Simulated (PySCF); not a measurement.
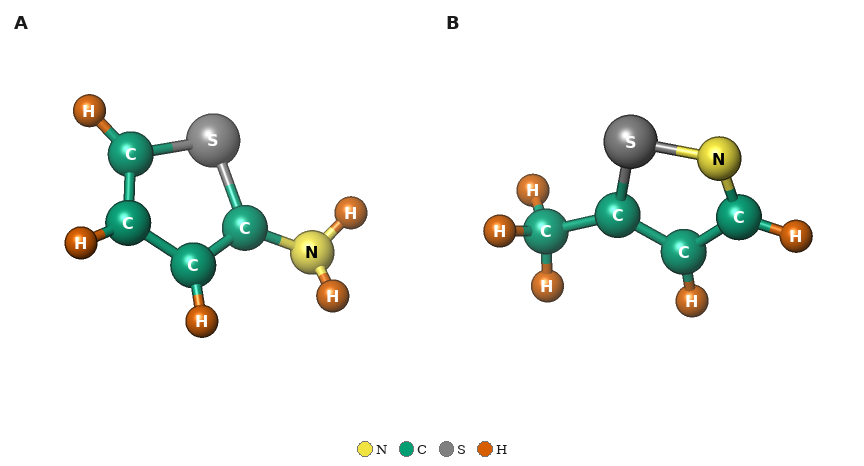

2 stationary structures of one formula. Geometries: PBE0-D3(BJ)/def2-SVP. Electronic energies: PBE0-D3(BJ)/def2-SVP (PySCF 2.14.0), without zero-point energy. No frequency run is at hand to confirm each as a minimum.

**Rank them by energy, lowest first.**

A is lowest; B lies 0.9 kcal/mol above it. A is `Nc1cccs1`, B is `Cc1ccns1`.

Of two timed runs behind this (PBE0-D3(BJ)/def2-SVP geometry optimisation; inputs of 11 atoms), the shorter needed 31 s of wall time and the longer 82 s, on one thread (processor not recorded).
